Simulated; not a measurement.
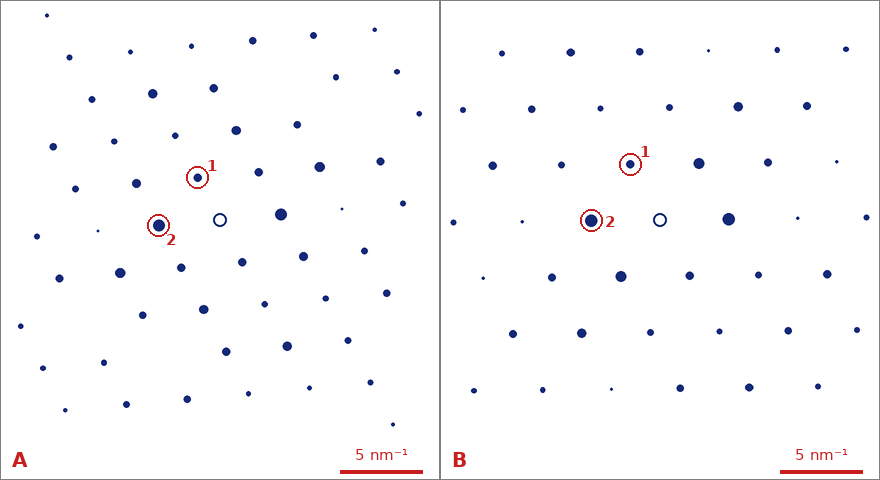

Kinematic electron diffraction patterns (300 kV, B = 0.5 Å², same scale) along [101] of the run's own cell, for the start and the end of one relaxation of Ga2H2N with the program, DFT, PAW plane waves, lda. k mesh 7×7×6. The start is a generated model structure, and the relaxation ends in the nearest stationary point of its symmetry, not necessarily the ground state. Spot 1 is 0 -1 0 and spot 2 is 1 0 -1 in both.

Start structure:

```
Ga H N
1.0
     1.97537    3.42145    0.00000
    -1.97537    3.42145    0.00000
     0.00000    0.00000    4.22575
Ga H N
2 2 1
Direct
  0.33330 0.33340 0.46560
  0.66670 0.66660 0.53440
  0.33330 0.33340 0.10670
  0.66670 0.66660 0.89330
  0.00000 0.00000 0.00000
```

Q: Which pattern belongs to the start structure, and which to the relaxed one?

A: A is the start: its cell gives d(1) = 3.421 Å, d(2) = 2.659 Å and an angle of 67.1°. B is the relaxed structure, with d(1) = 2.577 Å (-24.7 %), d(2) = 2.368 Å (-10.9 %) and 62.6°.

Q: Name reflections whose intensity changes strongly on relaxation.

A: 3 2 -3 comes into sight; 3 1 -3 goes from 18 to 0.046 % of the strongest spot; 2 2 -2 goes from 11 to 42 % of the strongest spot; 1 -1 -1 goes from 31 to 9.7 % of the strongest spot.

Q: Summarise the relaxation behind the change.

A: The volume changed by -19.4 % to 9.21 Å³ an atom; with the mean shift removed, the atoms moved by up to 2.77 Å relative to the cell; the space group stayed P-3m1 (No. 164); the free energy fell by 1400 meV an atom. Relaxed cell: a = 2.975 Å, b = 2.975 Å, c = 6.004 Å, α = 90.00°, β = 90.00°, γ = 60.00°.

Timing: the run behind this (5 atoms in its input) took 1.9 min on 2 threads of AMD EPYC 7R43 (Zen 3), with a peak memory of 0.43 GiB. Command: `dft run input.yaml --threads 2 --pin off --max-ram 2560MiB --backend cpu --events-out ev --progress --plain --runs-dir out`. The host was shared, and the program was a development build.
